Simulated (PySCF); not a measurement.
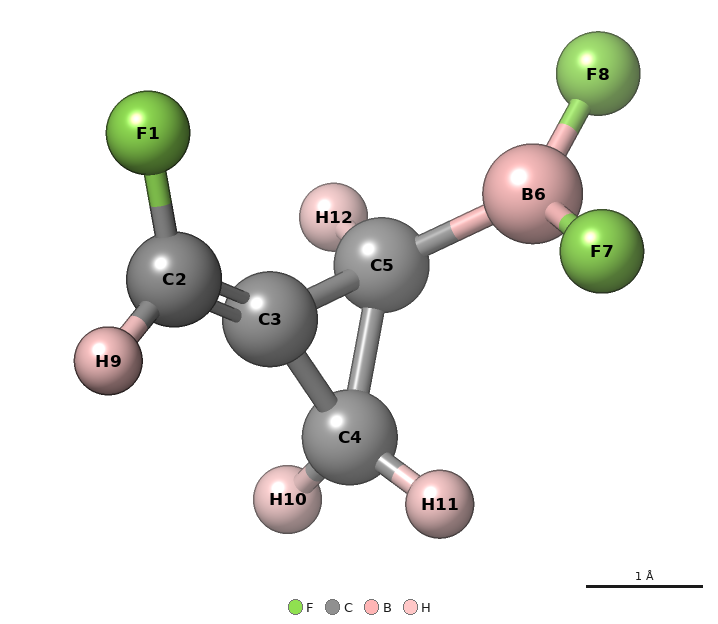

Orthographic view. Atoms fade into the background with distance from the viewer. Computed geometry: PBE0-D3(BJ)/def2-SVP optimisation. No frequency run is at hand to confirm it as a minimum.

Write a Z-matrix (Å, degrees) in the order of the atom numbers, with these reference atoms: 2 to 1; 3 to 2, 1; 4 to 3, 2, 1; 5 to 3, 2, 1; 6 to 5, 3, 2; 7 to 6, 5, 3; 8 to 6, 7, 5; 9 to 2, 3, 4; 10 to 4, 3, 2; 11 to 4, 10, 3; 12 to 5, 3, 2.

```
F  
C    1   1.332
C    2   1.317   1   122.3
C    3   1.446   2   150.0   1   175.3
C    3   1.476   2   146.1   1     3.0
B    5   1.548   3   116.6   2    67.2
F    6   1.322   5   121.0   3    38.3
F    6   1.320   7   116.9   5   179.9
H    2   1.094   3   124.5   4    -4.8
H    4   1.095   3   118.9   2    79.6
H    4   1.096  10   114.8   3   149.3
H    5   1.096   3   116.6   2   -78.8
```

Run time: the PBE0-D3(BJ)/def2-SVP geometry optimisation behind this (12 atoms in its input) needed 2.3 min of wall time on one thread (processor not recorded).
